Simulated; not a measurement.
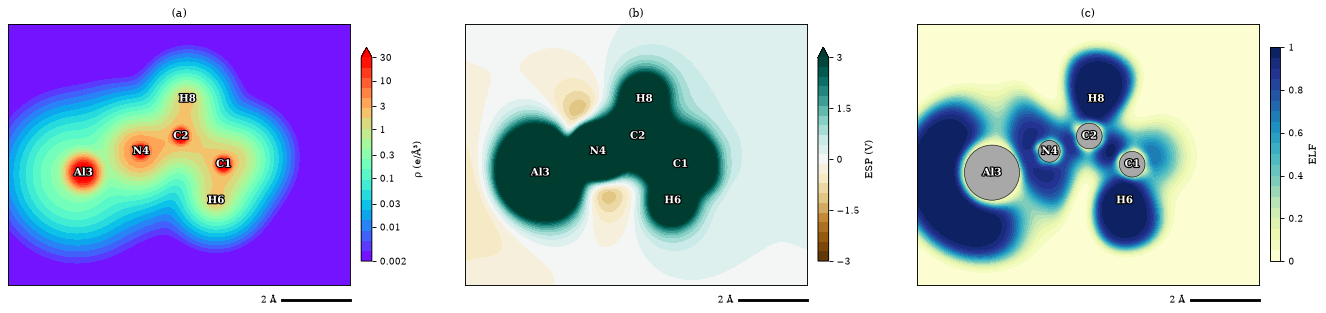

Figure. C₂H₄AlN. (a) electron density; (b) electrostatic potential; (c) electron localisation function on the plane of atoms C1, C2 and H8. Grey discs cover the atomic cores in the ELF map.

Geometry: B3LYP/6-31G*.

Level of theory: isolated molecule in a Gaussian basis; Kohn-Sham density functional theory, functional PBE0.

Input

```
crystal:
  periodic: [false, false, false]
  atoms:
    - symbol: C
      position_ang: [-0.788291, 0.480406, 1.954820]
    - symbol: C
      position_ang: [-0.388120, 0.469848, 0.498942]
    - symbol: Al
      position_ang: [-0.930840, 2.692635, -1.532207]
    - symbol: N
      position_ang: [-0.614801, 1.388637, -0.331048]
    - symbol: H
      position_ang: [0.101601, 0.371827, 2.589800]
    - symbol: H
      position_ang: [-1.310830, 1.405606, 2.209335]
    - symbol: H
      position_ang: [-1.434488, -0.380882, 2.172861]
    - symbol: H
      position_ang: [0.147466, -0.450043, 0.191827]
basis:
  gaussian:
    orbitals: def2-TZVPD
hamiltonian:
  xc: pbe0
output: {forces: true, orbitals: {seedname: orbitals}}
```

Command:

```sh
dft run input.yaml --threads 2 --pin off --max-ram 4350MiB --events-out events.jsonl --progress --plain --runs-dir runs
```

**Describe what can be read from this map.**

- The section cuts through C, Al, N and H sites.
- C–N (1.26 Å): the density is about 2.9 e/Å³ at the midpoint; the ELF peaks at about 0.90 between the atoms: a short, multiple covalent bond.
- C–C (1.51 Å): ρ is about 1.7 e/Å³ halfway; the ELF peaks at about 0.95 between the atoms; a shared electron pair.
- Al–N (1.80 Å): ρ is about 0.75 e/Å³ halfway; the ELF peaks at about 0.90 in the valence shell of N, 0.6 Å from its nucleus, and is about 0.55 at the midpoint.
- C–H (1.09 Å): the density is about 2 e/Å³ at the midpoint; the ELF climbs to about 1 towards the hydrogen, as it does in any bond to H: a covalent bond by its length.
- Outside the dense part of the molecule the potential is most negative (−1.2 V) near N4.

The run behind this (8 atoms in its input) took 4.2 s on 2 threads of Arm Neoverse V2. The host was shared, and the program was a development build.
